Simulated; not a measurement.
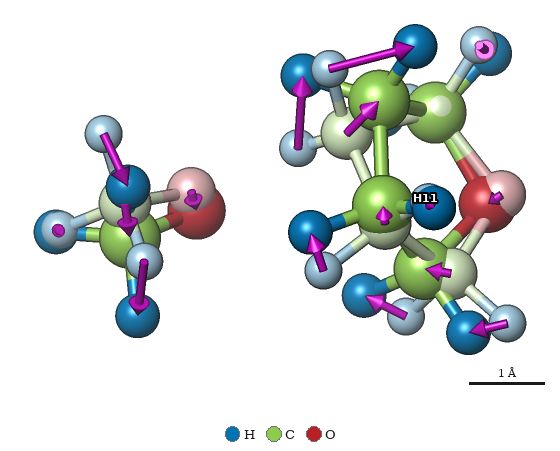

This is a relaxation of C$_{5}$H$_{11}$O$_{2}$ (multiplicity 2) (started from a transition state, displaced along its imaginary mode). The starting structure is drawn faded, the final one solid; purple arrows show the displacements, at their true length. The two geometries are superimposed by the best rigid fit.

The picture is a ball-and-stick view, seen at a tilt.

All numbers below come from UKS PBE0-D4/def2-TZVP.

Input
```yaml
crystal:
  periodic: [false, false, false]
  atoms:
    - {symbol: H, position_ang: [-0.153586, 0.695720, 0.255346]}
    - {symbol: C, position_ang: [0.458158, 0.274542, 0.641205]}
    - {symbol: C, position_ang: [0.405870, -1.237108, 0.339682]}
    - {symbol: C, position_ang: [1.135493, -1.283353, -0.991597]}
    - {symbol: O, position_ang: [2.214618, -0.384160, -0.845145]}
    - {symbol: C, position_ang: [1.800820, 0.691320, -0.012217]}
    - {symbol: O, position_ang: [-1.562454, 1.427650, -0.597552]}
    - {symbol: C, position_ang: [-2.577393, 0.948474, 0.157255]}
    - {symbol: H, position_ang: [0.454069, 0.480534, 1.726947]}
    - {symbol: H, position_ang: [-0.625351, -1.592122, 0.272054]}
    - {symbol: H, position_ang: [0.929578, -1.843733, 1.078915]}
    - {symbol: H, position_ang: [0.470251, -0.964401, -1.809371]}
    - {symbol: H, position_ang: [1.547667, -2.263237, -1.243454]}
    - {symbol: H, position_ang: [2.603420, 0.897532, 0.696928]}
    - {symbol: H, position_ang: [1.631155, 1.589499, -0.615974]}
    - {symbol: H, position_ang: [-2.592695, 1.304254, 1.196731]}
    - {symbol: H, position_ang: [-3.433781, 1.401159, -0.368360]}
    - {symbol: H, position_ang: [-2.705936, -0.142668, 0.118502]}
basis:
  gaussian: {orbitals: def2-TZVP}
magnetization: {spin_polarized: true, initial_magnetization: 1}
hamiltonian: {xc: pbe0, dispersion: d4}
relax: {f_tol: 0.005, max_steps: 200}
```

Describe the change and its energy.

H9 moves most after the best rigid fit: 1.23 Å. By element the largest moves are H 1.23 Å, C 0.70 Å, O 0.32 Å. Some distances before and after: H1–C2 0.837 → 1.091 Å, C2–H9 1.105 → 1.091 Å, C2–C6 1.550 → 1.537 Å, O5–C6 1.422 → 1.414 Å. Bond angles that change, for instance: O7–C8–H17 99.9° → 105.3°, H1–C2–H9 110.9° → 107.7°, C4–O5–C6 108.7° → 105.5°. Among other motions, torsion angles change about C2–C6 by about 30°, C2–C3 by about 25°, O5–C6 by about 25°. The energy falls by 199.2 kJ/mol in 50 accepted moves (54 points after the start). Largest force component: 15 eV/Å at the start, 0.0025 eV/Å at the end. The line search rejected the trial steps at points 16, 36, 38, 46 of the run, counted from 0. The forces were under the threshold at step 29 (counted from 0), but the run went on from there.

Run time: the PBE0-D4/def2-TZVP run behind this (18 atoms in its input) took 5.7 min of wall time on one NVIDIA H100 GPU, with 4 threads (processor not recorded). The GPU was shared with other jobs. The program was a development build.
